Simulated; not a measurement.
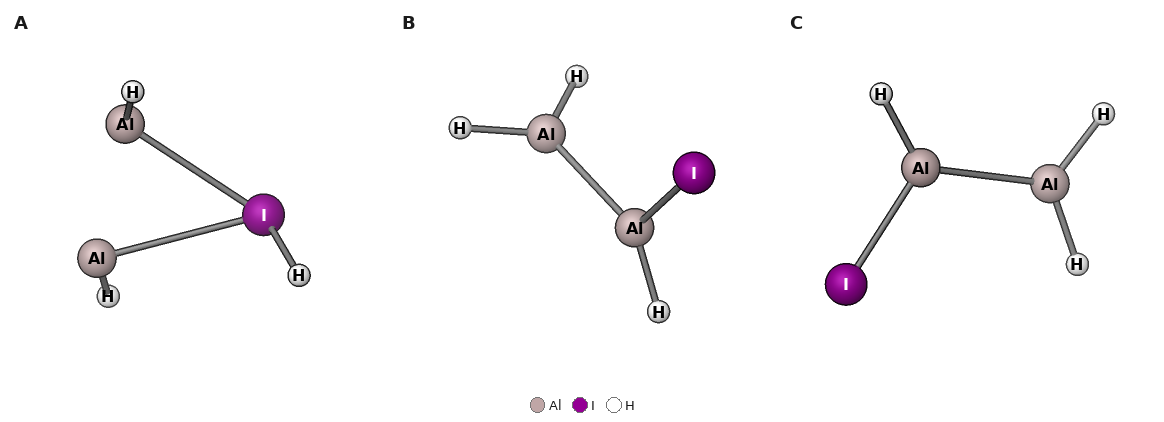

3 stationary structures of one formula. Geometries: PBE0-D4/def2-TZVP. Electronic energies: RHF-CCSD(T) (frozen core)/def2-TZVPP, without zero-point energy. No frequency run is at hand to confirm each as a minimum.

### Which is lowest in energy, and by how much?

B is lowest (Cs); C lies 0.8 kcal/mol above it (Cs), A lies 68.5 kcal/mol above it.

Timing: 3 timed runs behind this (CCSD(T)/def2-TZVPP; inputs of 6 atoms) took 14 to 17 s of wall time each, on 2 threads of AMD EPYC 9B45. The hosts were shared, and the program was a development build.
